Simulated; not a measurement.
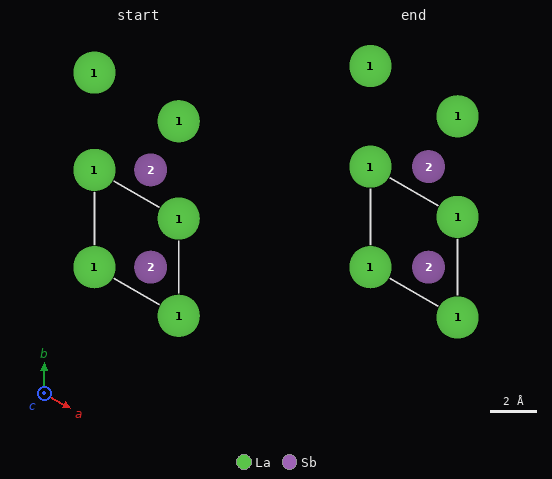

The structure of crystalline LaSb (built on the WC type) before (left) and after (right) a relaxation, at one scale.

The picture is a spheres-only view of the cell of the calculation, repeated 1 × 2 × 1 with one cell outlined, seen along the c axis.

Computed with DFT PBEsol, scalar-relativistic, plane waves, PAW.

Input file:
```yaml
crystal:
  lattice:
    - [4.2754421469, 0.0, 0.0]
    - [-2.1377210735, 3.7026415117, 0.0]
    - [0.0, 0.0, 4.1726197124]
  atoms:
    - { symbol: La, position: [0.0, 0.0, 0.0] }
    - { symbol: Sb, position: [0.6666666667, 0.3333333333, 0.5] }
basis:
  ecutwfc: 420
  ecutrho_ratio: 4
kpoints:
  mp_grid: { grid: [8, 8, 8] }
hamiltonian:
  xc: pbesol
scf:
  occupations: { method: gaussian, width: 0.05 }
output:
  forces: true
  stress: true
  eigenvalues: true
relax:
  f_tol: 0.01
  max_steps: 60
  cell: { stress_tol: 0.15 }
```

> Describe what moved and what it gained.

No atom moves by more than 0.005 Å relative to the cell. The drawn cell changes as follows: a = b 4.275 → 4.420 Å (+3.4 %), c 4.173 → 4.056 Å (−2.8 %); the volume changes by +3.9 %. Some distances before and after: La1–Sb2 3.232 → 3.260 Å. Among the angles between lasting bonds that change: La1–Sb2–La1 80.4° → 77.0°, Sb2–La1–Sb2 80.4° → 77.0°, La1–Sb2–La1 82.8° → 85.4°. The space group stays P-6m2 (No. 187). The energy falls by 20.5 meV per atom in 2 accepted moves (3 points after the start). All forces vanish by symmetry, so only the cell relaxes. The pressure goes from 1.47 to 0.01 GPa. At 1 point the geometry stayed and the basis and grid were re-selected for the new cell (energy shift of 0.1 meV per atom at most each time).

The PBEsol cell relaxation behind this (2 atoms in its input) took 16 s of wall time on 4 threads (processor not recorded). The program was a development build.
